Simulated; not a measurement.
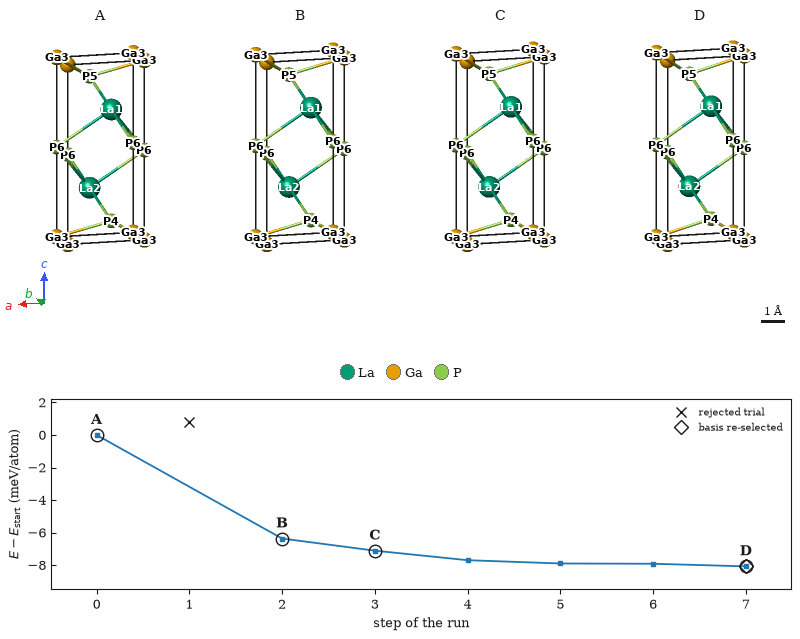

Frames of a relaxation of solid La$_{2}$GaP$_{3}$ (built on the K2NaCl3-164 type type), marked on the history of the run. Style: ball-and-stick. Shown: the cell of the calculation, from a free direction.

Theory: DFT, r2SCAN+rVV10, plane waves, PAW.

Input file:
```yaml
crystal:
  lattice:
    - [4.3264998626, 0.0, 0.0]
    - [-2.1632499313, 3.7468587904, 0.0]
    - [0.0, 0.0, 8.1604118641]
  atoms:
    - { symbol: La, position: [0.3333333333, 0.6666666667, 0.7067245278] }
    - { symbol: La, position: [0.6666666667, 0.3333333333, 0.2932754722] }
    - { symbol: Ga, position: [0.0, 0.0, 0.0] }
    - { symbol: P, position: [0.3333333333, 0.6666666667, 0.0859916671] }
    - { symbol: P, position: [0.6666666667, 0.3333333333, 0.9140083329] }
    - { symbol: P, position: [0.0, 0.0, 0.5] }
kpoints:
  mp_grid: { grid: [6, 6, 4] }
hamiltonian:
  xc: r2scan
  dispersion: rvv10
scf:
  occupations: { method: fermi_dirac, width: 0.03 }
relax:
  f_tol: 0.01
  cell: {}
  max_steps: 120
```

Command:
```bash
dft run input.yaml --threads 2 --pin off --max-ram 18432MiB --backend cpu --events-out ev --progress --plain --runs-dir out
```

Q: What happens along the run?

A: The largest moves relative to the cell, 0.085 Å, are those of P4 and P5. P4 goes along +c. By element the largest moves are P 0.085 Å, La 0.003 Å. Ga stays in place. Cell: a = b 4.327 → 4.339 Å (+0.3 %), c 8.160 → 8.372 Å (+2.6 %). Volume +3.2 %. Among the contacts that change: La1–P4 3.095 → 3.263 Å, Ga3–P4 2.595 → 2.631 Å, La1–P6 3.014 → 3.043 Å, La1–P5 3.017 → 3.002 Å. The space group stays P-3m1 (No. 164). The energy falls by 8.1 meV per atom in 5 accepted moves (7 points after the start). The largest force component goes from 0.17 to 0.0046 eV/Å. The pressure goes from 2.61 to 0.00 GPa. The line search rejected the trial step at point 1 of the run, counted from 0. The SCF was repeated once at an unchanged geometry on a basis and grid sized afresh for the cell, which shifted the energy by 0.2 meV per atom at most. Energy changes below include the shifts from bases selected anew. From step 0 to 2: P atoms move most (0.03 Å), volume +3.7 %, energy −6.4 meV per atom. From step 2 to 3: volume −0.4 %, energy −0.7 meV per atom. From step 3 to 7: P atoms move most (0.05 Å), volume −0.1 %, energy −1.0 meV per atom.

Time and hardware: the r2SCAN+rVV10 relaxation behind this (6 atoms in its input) took 66 s of wall time on 2 threads of AMD EPYC 7R13 (Zen 3), with a peak memory of 1.1 GiB. The host was shared with other jobs. The program was a development build.
